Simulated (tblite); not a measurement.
Run report: C₁₂H₁₄O₃, geometry relaxation

- system: C₁₂H₁₄O₃, SMILES COC(=O)c1ccccc(C(C)C)c1=O
- method: GFN2-xTB geometry optimisation, gas phase (tblite 0.8.0)

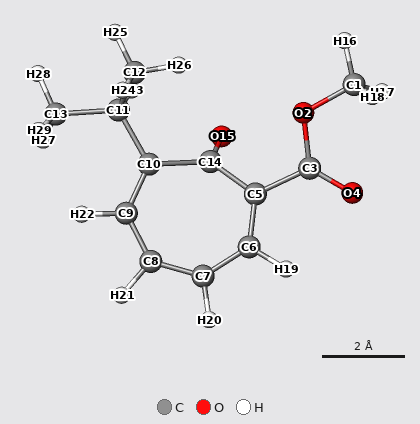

The starting structure (ball-and-stick view, seen on its broad side; atoms are numbered from 1 in the order of the input). Bond lengths as drawn: C–C 1.33 to 1.55 Å, C–H 1.08 to 1.10 Å and C–O 1.21 to 1.43 Å.

**Key numbers**

| quantity | value |
| --- | --- |
| outcome | converged |
| total energy | −1224.2317 eV |
| hardware | 1 CPU thread, shared host |
| wall time | 3.2 s |
| peak memory | 0.21 GiB |

**Input file**
```
{"job": {"xc": "GFN2-xTB", "basis": "xTB", "kind": "relax"}, "charge": 0, "multiplicity": 1}
C      3.421700     2.517700     0.079700
O      2.363700     1.564600    -0.086400
C      2.809100     0.270600    -0.120000
O      3.957200    -0.084000     0.014700
C      1.651400    -0.641400    -0.287600
C      1.784600    -1.921100     0.075100
C      0.840500    -2.863300     0.106700
C     -0.484700    -2.800400    -0.046900
C     -1.324900    -1.791800    -0.300100
C     -1.045300    -0.515600    -0.613900
C     -2.062100     0.606900    -0.794100
C     -1.879900     1.646700     0.319300
C     -3.534200     0.175300    -0.832900
C      0.408900    -0.144100    -0.990100
O      0.548000     0.465100    -2.036900
H      2.959600     3.517800     0.077500
H      4.128800     2.454600    -0.742400
H      3.915500     2.377100     1.042400
H      2.780900    -2.235900     0.415300
H      1.215000    -3.856700     0.397500
H     -1.000900    -3.754700     0.126200
H     -2.385900    -2.049600    -0.217000
H     -1.852300     1.110100    -1.739600
H     -2.072800     1.209100     1.305100
H     -2.565100     2.494000     0.183200
H     -0.869600     2.057900     0.325200
H     -3.695000    -0.556000    -1.638000
H     -4.175900     1.035300    -1.047100
H     -3.856200    -0.260400     0.105600
```

The first line tells a small driver script what to run in tblite; the rest is the geometry in Å.

Run as:
```bash
OMP_NUM_THREADS=1 python <driver script> task.json out
```

**Log**
```
step      E/eV     max force
  0   -1223.41777    4.009
  1   -1223.79617    1.620
  2   -1223.89486    0.870
  3   -1223.95131    0.684
  4   -1223.99241    0.600
  5   -1224.04110    0.545
  6   -1224.06956    0.487
  7   -1224.09596    0.345
  8   -1224.11605    0.338
  9   -1224.13075    0.245
 10   -1224.14082    0.386
 11   -1224.15100    0.315
 12   -1224.16397    0.269
 13   -1224.17625    0.245
 14   -1224.18546    0.218
 15   -1224.19128    0.153
 16   -1224.19481    0.140
 17   -1224.19736    0.130
 18   -1224.19975    0.110
 19   -1224.20208    0.095
 20   -1224.20380    0.074
 21   -1224.20476    0.060
 22   -1224.20539    0.055
 23   -1224.20606    0.059
 24   -1224.20679    0.049
 25   -1224.20749    0.051
 26   -1224.20814    0.060
 27   -1224.20878    0.056
 28   -1224.20937    0.055
 29   -1224.20982    0.042
 30   -1224.21012    0.032
 31   -1224.21012    0.032
 32   -1224.21025    0.030
 33   -1224.21058    0.042
 34   -1224.21068    0.038
 35   -1224.21089    0.048
 36   -1224.21118    0.042
 37   -1224.21134    0.034
 38   -1224.21157    0.045
 39   -1224.21183    0.050
 40   -1224.21210    0.062
 41   -1224.21236    0.034
 42   -1224.21268    0.041
 43   -1224.21306    0.062
 44   -1224.21339    0.059
 45   -1224.21364    0.032
 46   -1224.21388    0.036
 47   -1224.21424    0.052
 48   -1224.21475    0.081
 49   -1224.21533    0.079
 50   -1224.21584    0.049
 51   -1224.21629    0.045
 52   -1224.21678    0.052
 53   -1224.21733    0.057
 54   -1224.21791    0.057
 55   -1224.21845    0.051
 56   -1224.21893    0.045
 57   -1224.21937    0.046
 58   -1224.21975    0.037
 59   -1224.22008    0.040
 60   -1224.22041    0.042
 61   -1224.22079    0.046
 62   -1224.22122    0.048
 63   -1224.22162    0.037
 64   -1224.22199    0.035
 65   -1224.22238    0.045
 66   -1224.22280    0.048
 67   -1224.22321    0.038
 68   -1224.22354    0.033
 69   -1224.22381    0.039
 70   -1224.22408    0.045
 71   -1224.22437    0.042
 72   -1224.22466    0.041
 73   -1224.22494    0.036
 74   -1224.22520    0.040
 75   -1224.22546    0.045
 76   -1224.22573    0.044
 77   -1224.22602    0.049
 78   -1224.22635    0.045
 79   -1224.22670    0.056
 80   -1224.22703    0.038
 81   -1224.22729    0.034
 82   -1224.22748    0.035
 83   -1224.22762    0.026
 84   -1224.22772    0.032
 85   -1224.22780    0.018
 86   -1224.22791    0.023
 87   -1224.22799    0.024
 88   -1224.22808    0.024
 89   -1224.22815    0.026
 90   -1224.22821    0.025
 91   -1224.22828    0.021
 92   -1224.22835    0.025
 93   -1224.22844    0.024
 94   -1224.22853    0.018
 95   -1224.22861    0.019
 96   -1224.22867    0.019
 97   -1224.22872    0.017
 98   -1224.22875    0.011
 99   -1224.22878    0.016
100   -1224.22882    0.015
101   -1224.22886    0.021
102   -1224.22890    0.017
103   -1224.22893    0.009
104   -1224.22895    0.012
105   -1224.22898    0.013
106   -1224.22902    0.016
107   -1224.22906    0.013
108   -1224.22909    0.012
109   -1224.22912    0.012
110   -1224.22916    0.012
111   -1224.22920    0.015
112   -1224.22924    0.012
113   -1224.22928    0.013
114   -1224.22931    0.012
115   -1224.22935    0.014
116   -1224.22939    0.014
117   -1224.22943    0.016
118   -1224.22946    0.012
119   -1224.22949    0.010
120   -1224.22953    0.015
121   -1224.22959    0.018
122   -1224.22966    0.021
123   -1224.22972    0.014
124   -1224.22978    0.016
125   -1224.22984    0.020
126   -1224.22991    0.021
127   -1224.22997    0.017
128   -1224.23004    0.017
129   -1224.23011    0.022
130   -1224.23021    0.023
131   -1224.23031    0.021
132   -1224.23040    0.019
133   -1224.23046    0.014
134   -1224.23050    0.014
135   -1224.23054    0.013
136   -1224.23057    0.012
137   -1224.23060    0.012
138   -1224.23064    0.016
139   -1224.23067    0.017
140   -1224.23071    0.011
141   -1224.23074    0.011
142   -1224.23077    0.013
143   -1224.23081    0.015
144   -1224.23086    0.014
145   -1224.23090    0.014
146   -1224.23093    0.014
147   -1224.23097    0.016
148   -1224.23101    0.015
149   -1224.23106    0.018
150   -1224.23112    0.018
151   -1224.23118    0.018
152   -1224.23124    0.021
153   -1224.23130    0.016
154   -1224.23135    0.015
155   -1224.23139    0.013
156   -1224.23142    0.010
157   -1224.23144    0.008
158   -1224.23145    0.008
159   -1224.23146    0.007
160   -1224.23148    0.009
161   -1224.23149    0.008
162   -1224.23150    0.006
163   -1224.23150    0.006
164   -1224.23152    0.008
165   -1224.23153    0.013
166   -1224.23155    0.008
167   -1224.23156    0.008
168   -1224.23158    0.007
169   -1224.23159    0.007
170   -1224.23160    0.008
171   -1224.23161    0.006
172   -1224.23162    0.007
173   -1224.23163    0.006
174   -1224.23164    0.007
175   -1224.23165    0.008
176   -1224.23166    0.007
177   -1224.23167    0.007
178   -1224.23168    0.008
179   -1224.23169    0.006
180   -1224.23170    0.005
181   -1224.23170    0.005
182   -1224.23171    0.005
183   -1224.23171    0.005
184   -1224.23172    0.005
185   -1224.23172    0.005
186   -1224.23172    0.004
```

**Trajectory as extended XYZ (Å, eV, eV/Å), 4 of the 12 frames kept, from step=0 to step=186**
```
29
Properties=species:S:1:pos:R:3:forces:R:3 step=0 energy=-1223.41777
C     3.4217    2.5177    0.0797   -0.7250   0.5120   0.0880
O     2.3637    1.5646   -0.0864    1.2920  -0.5650   0.1180
C     2.8091    0.2706   -0.1200   -0.5550   0.5630  -0.1960
O     3.9572   -0.0840    0.0147   -0.6020   0.3930  -0.0220
C     1.6514   -0.6414   -0.2876   -1.2030   1.3170  -0.4000
C     1.7846   -1.9211    0.0751    3.0650   1.4750   0.5540
C     0.8405   -2.8633    0.1067   -0.6220  -3.6670   0.6280
C    -0.4847   -2.8004   -0.0469    0.2420  -3.4830   0.5990
C    -1.3249   -1.7918   -0.3001   -3.0570   2.5730  -0.3280
C    -1.0453   -0.5156   -0.6139    1.4920   1.2470  -0.1400
C    -2.0621    0.6069   -0.7941    0.0190  -0.1750   0.1640
C    -1.8799    1.6467    0.3193    0.0880   0.2760   0.3280
C    -3.5342    0.1753   -0.8329    0.1000  -0.2990  -0.4830
C     0.4089   -0.1441   -0.9901   -0.5110  -0.0450  -0.6950
O     0.5480    0.4651   -2.0369    0.0500   0.2310   0.4040
H     2.9596    3.5178    0.0775    0.0080  -0.4040  -0.0660
H     4.1288    2.4546   -0.7424    0.1310  -0.1450   0.0060
H     3.9155    2.3771    1.0424    0.1130  -0.1690  -0.0910
H     2.7809   -2.2359    0.4153   -0.2120   0.2950  -0.1420
H     1.2150   -3.8567    0.3975   -0.1510   0.2490  -0.1960
H    -1.0009   -3.7547    0.1262    0.1860   0.1610  -0.1030
H    -2.3859   -2.0496   -0.2170    0.1970   0.1480  -0.0590
H    -1.8523    1.1101   -1.7396    0.2320  -0.0610  -0.1200
H    -2.0728    1.2091    1.3051    0.0150   0.0280  -0.2270
H    -2.5651    2.4940    0.1832    0.1120  -0.3460  -0.0410
H    -0.8696    2.0579    0.3252   -0.0050  -0.1480  -0.0560
H    -3.6950   -0.5560   -1.6380    0.0440   0.1790   0.2660
H    -4.1759    1.0353   -1.0471    0.2410  -0.1130   0.0880
H    -3.8562   -0.2604    0.1056    0.0170  -0.0280   0.1200
29
Properties=species:S:1:pos:R:3:forces:R:3 step=67 energy=-1224.22321
C     3.2068    2.5618    0.0364    0.0000   0.0020  -0.0050
O     2.2038    1.5687   -0.1106    0.0010  -0.0030   0.0000
C     2.6316    0.3047   -0.1109    0.0180  -0.0090  -0.0020
O     3.7773   -0.0194    0.0823    0.0130   0.0260   0.0120
C     1.5170   -0.6607   -0.3278   -0.0170  -0.0060   0.0050
C     1.6963   -1.9118    0.1632   -0.0100  -0.0070  -0.0090
C     0.8027   -3.0097    0.1062    0.0010   0.0060   0.0030
C    -0.5420   -2.9313   -0.0616    0.0060  -0.0010  -0.0040
C    -1.3268   -1.7541   -0.2166    0.0050  -0.0260  -0.0200
C    -0.9570   -0.5379   -0.6760   -0.0190   0.0020   0.0330
C    -1.9238    0.6143   -0.8027    0.0070   0.0160   0.0080
C    -1.6644    1.5761    0.3652    0.0030   0.0030   0.0040
C    -3.3979    0.2253   -0.8592    0.0250   0.0060   0.0010
C     0.3946   -0.1731   -1.1486   -0.0260  -0.0210  -0.0090
O     0.5640    0.5643   -2.0993    0.0290   0.0030  -0.0240
H     2.6902    3.5180    0.0362    0.0000   0.0010   0.0050
H     3.9107    2.5067   -0.7960    0.0110   0.0130   0.0050
H     3.7528    2.4152    0.9712   -0.0060   0.0020  -0.0040
H     2.6607   -2.0921    0.6273   -0.0230  -0.0240  -0.0040
H     1.2370   -3.9825    0.2990   -0.0180   0.0200   0.0020
H    -1.1066   -3.8540    0.0052    0.0110   0.0210   0.0170
H    -2.3781   -1.8905    0.0044    0.0180  -0.0260  -0.0010
H    -1.6591    1.1313   -1.7317   -0.0140   0.0080  -0.0090
H    -1.8416    1.0725    1.3143   -0.0060   0.0060  -0.0010
H    -2.3290    2.4341    0.2969    0.0110  -0.0030  -0.0040
H    -0.6354    1.9285    0.3463   -0.0050   0.0000  -0.0060
H    -3.5631   -0.5633   -1.5900   -0.0100   0.0170  -0.0020
H    -3.9835    1.0926   -1.1562   -0.0070  -0.0130   0.0230
H    -3.7571   -0.1057    0.1134    0.0020  -0.0100  -0.0150
29
Properties=species:S:1:pos:R:3:forces:R:3 step=118 energy=-1224.22946
C     3.1095    2.5894    0.0246   -0.0030  -0.0040   0.0010
O     2.1442    1.5663   -0.1657   -0.0030  -0.0010  -0.0010
C     2.5950    0.3110   -0.0879    0.0000  -0.0020   0.0060
O     3.7303    0.0210    0.1974    0.0030  -0.0030   0.0000
C     1.5112   -0.6808   -0.3365   -0.0030   0.0000   0.0040
C     1.6834   -1.9228    0.1787   -0.0010  -0.0010   0.0000
C     0.7949   -3.0240    0.1093    0.0020   0.0000   0.0000
C    -0.5465   -2.9507   -0.0824    0.0040  -0.0040  -0.0110
C    -1.3307   -1.7748   -0.2496    0.0060  -0.0020   0.0000
C    -0.9505   -0.5610   -0.7058    0.0000  -0.0060   0.0010
C    -1.8865    0.6185   -0.8080    0.0000  -0.0020   0.0030
C    -1.5644    1.5653    0.3567    0.0010   0.0030   0.0010
C    -3.3704    0.2694   -0.8242    0.0010   0.0000  -0.0010
C     0.4036   -0.2304   -1.1999   -0.0010  -0.0010   0.0000
O     0.5841    0.4493   -2.1891    0.0080   0.0030  -0.0060
H     2.5593    3.5267    0.0388    0.0060  -0.0010  -0.0030
H     3.8315    2.5821   -0.7943   -0.0060   0.0020   0.0020
H     3.6423    2.4375    0.9660   -0.0030   0.0000   0.0000
H     2.6291   -2.0954    0.6812    0.0030   0.0040  -0.0040
H     1.2268   -3.9933    0.3201   -0.0060   0.0000   0.0060
H    -1.1089   -3.8735   -0.0113   -0.0060   0.0050  -0.0020
H    -2.3815   -1.9108   -0.0278    0.0050   0.0000  -0.0020
H    -1.6356    1.1323   -1.7431   -0.0040   0.0010   0.0050
H    -1.7596    1.0727    1.3079   -0.0020   0.0020  -0.0010
H    -2.1801    2.4591    0.2948   -0.0070  -0.0010  -0.0050
H    -0.5181    1.8611    0.3266    0.0020   0.0050  -0.0040
H    -3.5880   -0.4534   -1.6071   -0.0040  -0.0050   0.0050
H    -3.9480    1.1694   -1.0224    0.0000   0.0000   0.0040
H    -3.6960   -0.1319    0.1333    0.0070   0.0060   0.0020
29
Properties=species:S:1:pos:R:3:forces:R:3 step=186 energy=-1224.23172
C     3.0800    2.5933    0.0583   -0.0010   0.0000   0.0010
O     2.1233    1.5670   -0.1555    0.0000   0.0000   0.0000
C     2.5714    0.3132   -0.0435    0.0020  -0.0010  -0.0030
O     3.6954    0.0290    0.2893    0.0010  -0.0020  -0.0010
C     1.5007   -0.6838   -0.3230    0.0000  -0.0010   0.0000
C     1.6731   -1.9298    0.1829    0.0000  -0.0010   0.0010
C     0.7949   -3.0369    0.0846    0.0010   0.0000  -0.0010
C    -0.5429   -2.9699   -0.1320    0.0010  -0.0010   0.0000
C    -1.3318   -1.7960   -0.2920    0.0010  -0.0030   0.0000
C    -0.9528   -0.5733   -0.7241    0.0000  -0.0030   0.0020
C    -1.8908    0.6042   -0.8269    0.0000  -0.0010   0.0010
C    -1.5020    1.6106    0.2655    0.0010   0.0020   0.0010
C    -3.3732    0.2630   -0.7317    0.0000   0.0000   0.0000
C     0.4053   -0.2364   -1.2041   -0.0010  -0.0010   0.0000
O     0.5964    0.4410   -2.1923    0.0000   0.0000  -0.0030
H     2.5295    3.5304    0.0438    0.0000   0.0000   0.0010
H     3.8296    2.5795   -0.7352   -0.0010  -0.0010   0.0020
H     3.5796    2.4510    1.0191    0.0000   0.0020   0.0000
H     2.6112   -2.0988    0.7008    0.0000   0.0000   0.0020
H     1.2285   -4.0059    0.2933    0.0010   0.0020   0.0000
H    -1.1017   -3.8965   -0.0842    0.0000   0.0020   0.0000
H    -2.3838   -1.9428   -0.0847    0.0000   0.0030   0.0010
H    -1.6952    1.0703   -1.7996    0.0000   0.0020   0.0010
H    -1.6322    1.1662    1.2509   -0.0020   0.0000   0.0010
H    -2.1300    2.4955    0.1977   -0.0020   0.0020  -0.0010
H    -0.4632    1.9120    0.1538    0.0030  -0.0010  -0.0020
H    -3.6505   -0.4812   -1.4748   -0.0010   0.0020   0.0000
H    -3.9595    1.1605   -0.9147   -0.0010  -0.0020   0.0000
H    -3.6291   -0.1074    0.2589   -0.0010   0.0010   0.0000
```

Hardware: one thread of AMD EPYC 7B13. The machine was shared with other jobs.
